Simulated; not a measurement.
# Single-point calculation of W4CS8O (part 1 of 2)

W4CS8O (slab, 14 atoms in the cell), computed with DFT PBE+D3(BJ), scalar-relativistic, plane waves, PAW, PAW set soft_1, no spin polarisation.

Figures and captions count atoms from 1; the log counts them from 0 in places.

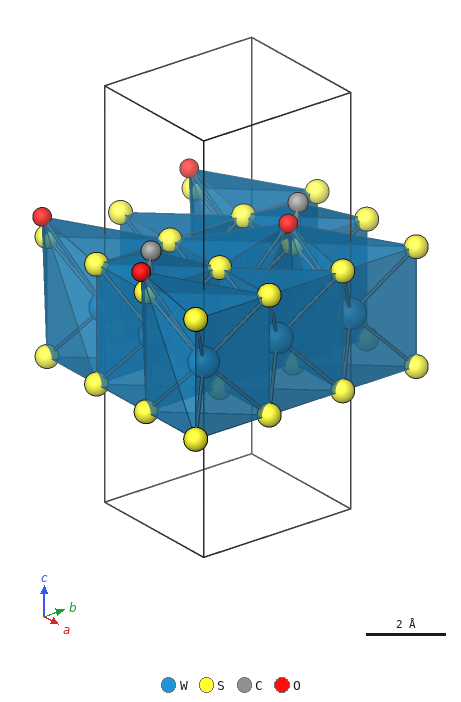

*The structure as given in the input (polyhedral view of the cell of the calculation, with the vacuum cut short, seen slightly off an axis; polyhedra are completed across the faces of the cell). An atom can appear more than once, as a periodic image.*

**Input**
```yaml
crystal:
  lattice:
    - [6.3191977372, 1.0e-10, 0.0]
    - [-3.1595988687, 5.472585772, 0.0]
    - [0.0, 0.0, 21.1518825352]
  atoms:
    - { symbol: W, position: [0.0, 0.0, 0.263614421] }
    - { symbol: W, position: [0.0, 0.5, 0.263614421] }
    - { symbol: W, position: [0.5, 0.0, 0.263614421] }
    - { symbol: W, position: [0.5, 0.5, 0.263614421] }
    - { symbol: S, position: [0.1666666667, 0.3333333333, 0.3381203788] }
    - { symbol: S, position: [0.1666666667, 0.8333333333, 0.3381203788] }
    - { symbol: S, position: [0.6666666667, 0.3333333333, 0.3381203788] }
    - { symbol: S, position: [0.6666666667, 0.8333333333, 0.3381203788] }
    - { symbol: S, position: [0.1666666667, 0.3333333333, 0.1891084632] }
    - { symbol: S, position: [0.1666666667, 0.8333333333, 0.1891084632] }
    - { symbol: S, position: [0.6666666667, 0.3333333333, 0.1891084632] }
    - { symbol: S, position: [0.6666666667, 0.8333333333, 0.1891084632] }
    - { symbol: C, position: [0.5643841218, 0.9356158782, 0.3759420714] }
    - { symbol: O, position: [0.7689492116, 0.7310507884, 0.3759420714] }
basis:
  ecutwfc: 420
kpoints:
  mp_grid: { grid: [6, 6, 1] }
hamiltonian:
  xc: pbe
  pseudopotentials: { kind: paw, paw: { folder: soft_1 } }
  dispersion: d3bj
scf:
  occupations: { method: gaussian, width: 0.05 }
output:
  forces: true
  eigenvalues: true
  write_density: true
  write_potential: true
  elf: true
  volumetric_format: npy
efield:
  axis: 3
  dipole_correction: true
  ramp_width: 0.04
```

Run on 2 threads of Intel Xeon @ 2.50GHz (Skylake/Cascade Lake), 189 GiB of memory available, shared host.

Launch command:
```bash
dft run input.yaml --threads 2 --pin off --max-ram 6144MiB --backend cpu --events-out ev --progress --plain --runs-dir out
```

**Log**
```
Engine: dft, x86_64-unknown-linux-gnu
Pseudopotentials: kind: paw
Pseudopotential: W, paw, valence charge 14, recommended cutoff 420 eV (normal), [file]
Pseudopotential: S, paw, valence charge 6, recommended cutoff 420 eV (normal), [file]
Pseudopotential: C, paw, valence charge 4, recommended cutoff 420 eV (normal), [file]
Pseudopotential: O, paw, valence charge 6, recommended cutoff 420 eV (normal), [file]
Functional definition: PBE
  parameter kappa = 0.804
  parameter beta = 0.06672455060314922
  exchange = pbe_x(kappa = kappa, mu = beta*pi^2/3)
  correlation = pbe_c(beta = beta)
Crystal: 14 atoms, lattice volume = 731.482 Å³
Basis set: ecut = 420 eV, 14291 PW (Γ), exchange–correlation on 90×90×288 points (8 copies of the dense FFT grid, shifted against one another)
Bands: 71, of which v1, the nominal top of the filled ones, is band 57 counted from 1 (56 counted from 0)
Symmetry: 2 space group operations
Space group: Cm (ITA 8), of the structure as read, at distance tolerance 9.0e-5 Å
k-points: 13 of 36 (time reversal used)
Non-local potential: W, projectors of the file, l = 0: 3, l = 1: 2, l = 2: 2, l = 3: 1
Non-local potential: S, projectors of the file, l = 0: 2, l = 1: 2, l = 2: 1
Non-local potential: C, projectors of the file, l = 0: 2, l = 1: 2, l = 2: 1
Non-local potential: O, projectors of the file, l = 0: 2, l = 1: 2, l = 2: 1
PAW form: soft (Blöchl's): semilocal exchange-correlation on the pseudo side does not see the compensation charge
PAW one-centre angular grid: W, 590 points (default); XC on 64 Gauss nodes
PAW one-centre angular grid: S, 110 points (default); XC on 64 Gauss nodes
PAW one-centre angular grid: C, 110 points (default); XC on 64 Gauss nodes
PAW one-centre angular grid: O, 110 points (default); XC on 64 Gauss nodes
Initial density: superposition of atomic densities (neutral atoms: chi_scale 0, normalization atom)
Initial wavefunctions: pseudopotential atomic-orbital guess
Functional: x = pbe(κ = 0.804, μ = 0.2195149727645171), c = pbe(β = 0.06672455060314922)
SCF iter   1: F=—  HF=-49585.382934 eV  |F-HF|=—  |Δ(HF+E_count)|=         —  Δρ=4.95e-2  dr2=2.43e1  ethr=3.10e-3  p=-0.000 e·Å  D=-2.71e-7 V/Å  ΔV_dip=0.00 eV  dr2_dipole=1.31e0  V_vac-E_F(+/−)=6.82/6.82 eV  ⟨swp⟩=7.7  Hψ=4996  notcnv=0  defer=20
efield: sawtooth ramp at fractional position 0.7625 (placed from the atoms, in the widest stretch of the axis that holds none; the zero of the levels goes with the place), width 0.0400; the density the first Hamiltonian is built on has a dipole p = -0.000 e·Å; the dipole correction subtracts the counter field D = -2.71e-7 V/Å, which shifts the + side's vacuum level by +0.00 eV against the − side's; the planar-averaged density in the ramp window peaks in size at 4.8e-7 e/Å³
preconditioner: auto → LDOS  [metal: Δε(μ)=0.045 eV  Ē_g=9.001 eV  σ=0.050 eV  W_gap=0.45  n_scr=84 (ndim 8)  ℏωp=12.3 eV  f_vac=0.661  D(μ)=2.01/eV (n_scr^D=4)  β→1.0]
SCF iter   2: F=—  HF=-49584.095834 eV  |F-HF|=—  |Δ(HF+E_count)|=    1.29e0  Δρ=4.62e-2  dr2=2.57e1  ethr=3.10e-3  p=-0.347 e·Å  D=-8.58e-2 V/Å  ΔV_dip=1.81 eV  dr2_dipole=1.87e0  V_vac-E_F(+/−)=5.68/3.86 eV  ⟨swp⟩=4.5  Hψ=2722  notcnv=0  defer=69
SCF iter   3: F=—  HF=-49580.294536 eV  |F-HF|=—  |Δ(HF+E_count)|=    3.80e0  Δρ=6.54e-3  dr2=5.52e-1  ethr=3.10e-3  p=-0.177 e·Å  D=-4.38e-2 V/Å  ΔV_dip=0.93 eV  dr2_dipole=3.20e-2  V_vac-E_F(+/−)=6.26/5.33 eV  ⟨swp⟩=3.6  Hψ=2293  notcnv=0  defer=90
SCF iter   4: F=—  HF=-49580.253479 eV  |F-HF|=—  |Δ(HF+E_count)|=   4.11e-2  Δρ=2.48e-3  dr2=1.09e-1  ethr=4.84e-4  p=-0.179 e·Å  D=-4.42e-2 V/Å  ΔV_dip=0.93 eV  dr2_dipole=3.97e-3  V_vac-E_F(+/−)=6.30/5.36 eV  ⟨swp⟩=3.1  Hψ=1784  notcnv=0  defer=90
SCF iter   5: F=—  HF=-49580.237496 eV  |F-HF|=—  |Δ(HF+E_count)|=   1.60e-2  Δρ=1.39e-3  dr2=5.27e-2  ethr=9.58e-5  p=-0.221 e·Å  D=-5.47e-2 V/Å  ΔV_dip=1.16 eV  dr2_dipole=3.30e-3  V_vac-E_F(+/−)=6.23/5.08 eV  ⟨swp⟩=3.8  Hψ=1922  notcnv=0  defer=90
SCF iter   6: F=—  HF=-49580.230853 eV  |F-HF|=—  |Δ(HF+E_count)|=   6.64e-3  Δρ=4.08e-4  dr2=2.30e-3  ethr=4.62e-5  p=-0.203 e·Å  D=-5.03e-2 V/Å  ΔV_dip=1.06 eV  dr2_dipole=2.71e-5  V_vac-E_F(+/−)=6.22/5.16 eV  ⟨swp⟩=2.3  Hψ=1192  notcnv=0  defer=90
SCF iter   7: F=—  HF=-49580.230848 eV  |F-HF|=—  |Δ(HF+E_count)|=   4.78e-6  Δρ=1.64e-4  dr2=2.37e-4  ethr=2.02e-6  p=-0.203 e·Å  D=-5.01e-2 V/Å  ΔV_dip=1.06 eV  dr2_dipole=1.10e-6  V_vac-E_F(+/−)=6.22/5.16 eV  ⟨swp⟩=2.2  Hψ=1277  notcnv=0  defer=90
SCF iter   8: F=—  HF=-49580.230903 eV  |F-HF|=—  |Δ(HF+E_count)|=   5.45e-5  Δρ=7.66e-5  dr2=6.35e-5  ethr=2.08e-7  p=-0.202 e·Å  D=-4.99e-2 V/Å  ΔV_dip=1.06 eV  dr2_dipole=2.19e-9  V_vac-E_F(+/−)=6.22/5.16 eV  ⟨swp⟩=3.3  Hψ=1702  notcnv=0  defer=90
SCF iter   9: F=—  HF=-49580.230825 eV  |F-HF|=—  |Δ(HF+E_count)|=   7.73e-5  Δρ=3.53e-5  dr2=1.40e-5  ethr=5.57e-8  p=-0.202 e·Å  D=-4.99e-2 V/Å  ΔV_dip=1.06 eV  dr2_dipole=9.44e-7  V_vac-E_F(+/−)=6.22/5.17 eV  ⟨swp⟩=2.2  Hψ=1212  notcnv=0  defer=90
SCF iter  10: F=—  HF=-49580.230834 eV  |F-HF|=—  |Δ(HF+E_count)|=   8.76e-6  Δρ=1.34e-5  dr2=1.91e-6  ethr=1.22e-8  p=-0.202 e·Å  D=-4.99e-2 V/Å  ΔV_dip=1.06 eV  dr2_dipole=2.25e-8  V_vac-E_F(+/−)=6.22/5.16 eV  ⟨swp⟩=2.0  Hψ=1192  notcnv=0  defer=90
SCF iter  11: F=—  HF=-49580.230836 eV  |F-HF|=—  |Δ(HF+E_count)|=   2.07e-6  Δρ=5.29e-6  dr2=2.73e-7  ethr=1.67e-9  p=-0.202 e·Å  D=-4.99e-2 V/Å  ΔV_dip=1.06 eV  dr2_dipole=1.27e-8  V_vac-E_F(+/−)=6.22/5.16 eV  ⟨swp⟩=2.5  Hψ=1552  notcnv=0  defer=90
SCF iter  12: F=-49580.230837 eV  HF=-49580.230837 eV  |F-HF|=2.33e-7  |Δ(HF+E_count)|=   7.27e-7  Δρ=2.05e-6  dr2=3.06e-8  ethr=8.77e-11  p=-0.202 e·Å  D=-4.99e-2 V/Å  ΔV_dip=1.06 eV  dr2_dipole=2.48e-9  V_vac-E_F(+/−)=6.22/5.16 eV  ⟨swp⟩=25.0  Hψ=9310  notcnv=0
SCF 1 converged in 12 iterations: F = -49580.230837 eV  dr2 = 3.06e-8
  greatest PAW one-centre occupation: 0.999 electrons in one spin orbital (limit 2), on the W atom at site 1 (counted from 0), in its partial waves of l = 0
```

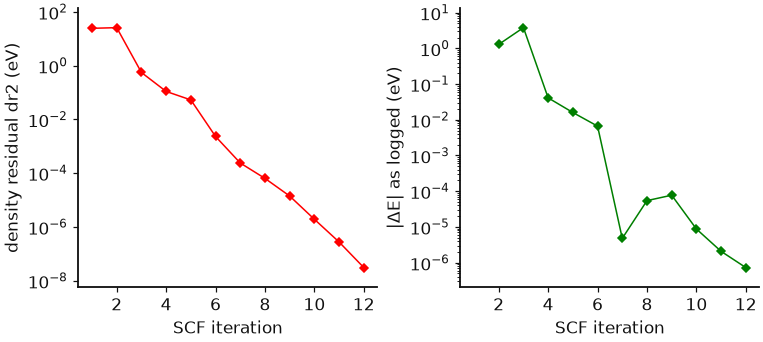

*Convergence of the self-consistent field: density residual dr2 and size of the energy change against the SCF iteration.*

The residual falls almost steadily, with no more than small rises.

```
WARN: The input density's exchange-correlation potential varies sharply where the density is thin. Do not read a vacuum level from v_tot or v_xc, or from such a field of the output density. On a cell that repeats whose density bears no net charge and no dipole along the vacuum's axis use v_es (v_loc + v_h of the components); under efield.dipole_correction with no amplitude use v_es + v_field, which holds any external_charges[].barrier, or the levels of the report's work_function block, which leave it out; under a non-zero efield.amplitude the vacuum is tilted and has no level; on a cell that repeats and bears such a dipole with no correction it is tilted too, and efield.dipole_correction with no amplitude gives each side of its ramp a level where efield: is served; in a cell that repeats whose density bears a net charge (total_charge, or a fill off its count) it is curved and has none; of a slab under crystal.periodic whose density bears no net charge use v_es, which has a level on each side, short of where the two are joined; of another it falls or rises all the way out and has none; of a slab beside external_charges read slab_vacuum_level instead, which it has where they leave it neutral. The grid or the basis barely resolves most such structure, and the values can differ between equally converged runs; as a rule a tighter scf.convergence.dr2_threshold does not remove it. Where the density itself ripples (under the LDA too) a higher basis.ecutwfc lessens it. The files hold the spikes' plane waves up to the density's cutoff. Files: v_tot and the like, and their columns of v_z.tsv (output.write_potential); v_xc and the like, and their columns of v_comp_z.tsv (output.write_potential_components); where files of the output density stand in their place, no point of their own thin density is over the threshold below, and this is of outcome.potential() and, of a run that writes arrays (npy), the arrays of these names. Measured: with its Gaussian average of σ = 0.25 Å subtracted twice, the exchange-correlation potential is over 0.1 eV at 796 of the grid points where the equally averaged density (valence and model cores) is under 1e-3 e/Å³, and 0.160 eV at the most among them, at an averaged density of 2.6e-7 e/Å³. See output.write_potential in the manual, Limitations
SCF converged after 12 iterations
Free energy (F): -49580.230837 eV
Harris-Foulkes:  -49580.230837 eV  (|F-HF|=2.33e-7)
Internal energy: -49580.228745 eV  (E = F + TS)
E sigma→0 (E₀):  -49580.229791 eV
Entropy (-TS):   -0.002092 eV (-0.149 meV/atom)
Fermi energy:    -0.452220 eV
Dipole field:    D = -0.049964 V/Å  (p = -0.201975 e·Å, saw-weighted, corrected)
Work function:   Φ+ = 6.2209 eV   Φ− = 5.1641 eV
Levels:          The Fermi level and band energies are counted from a zero that moves with the ramp; work functions are not
--- Per-component energies (eV) ---
  E_band       = -2097.058754
  E_kinetic    = 2819.330329
  E_local      = -78314.192231  (includes V_loc(G=0)·N_el)
  E_nonlocal   = 257.214171
  E_hartree    = 37833.051164
  E_xc         = -1906.812068
  E_vxc        = -1744.829425  (∫ρ·V_xc dr)
  E_paw        = -39444.427507  (= ΣΔE_a)
  E_vpaw       = -779.613613  (= ΣTr[D̂ρ^β])
  E_aug_tail   = 0.001431  (compensation charges beyond the density's cutoff)
  E_efield     = 0.005046  (sawtooth field / dipole correction)
  E_vefield    = -1.081150  (∫n·V_field dr)
  E_ewald      = 29179.747985
  E_disp       = -4.147064  (pairwise vdW)
  E_smearing   = -0.002092  (= −TS)
  E_closure    = 0.000000  (closes the sum)
  Σ components = -49580.230837   (vs F -49580.230837, Δ=0.00e0)
```

Cost: the PBE+D3(BJ) single point behind this (14 atoms in its input) took 77 s of wall time on 2 threads of Intel Xeon at 2.5 GHz (Skylake/Cascade Lake). The machine was shared, so the time is rough. The program was a development build.
